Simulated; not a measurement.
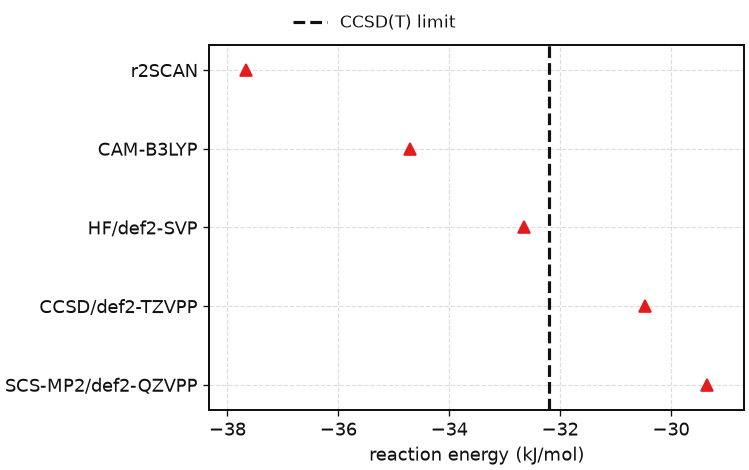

Electronic reaction energy of BSiHClF₃ (F[Si](F)(F)BCl) + CH₆Si (C[SiH3]) → Si₂H₃F₃ (F[Si](F)(F)[SiH3]) + CH₄BCl (CBCl) (SMILES in brackets) at several levels (functionals in def2-TZVPP unless a basis is named), isolated molecules at PBE0-D4 triple-zeta geometries, minima by their frequencies, no zero-point or thermal terms. The line is frozen-core CCSD(T) at the basis limit (MP2 extrapolated from triple and quadruple zeta, plus CCSD(T) less MP2 in a smaller set). The distance of HF/def2-SVP, CCSD/def2-TZVPP and SCS-MP2/def2-QZVPP to the limit includes basis error.

> What range do the values span, the line included?

From −37.7 kJ/mol (r2SCAN) to −29.3 kJ/mol (SCS-MP2/def2-QZVPP).

> What do zero-point energy and temperature add?

Zero-point change −0.7 kJ/mol; at 298.15 K and 1 bar the CCSD(T) limit plus thermal terms gives an enthalpy of reaction of −32.4 and a free energy of −33.8 kJ/mol (harmonic PBE0-D4 modes, ideal gas).
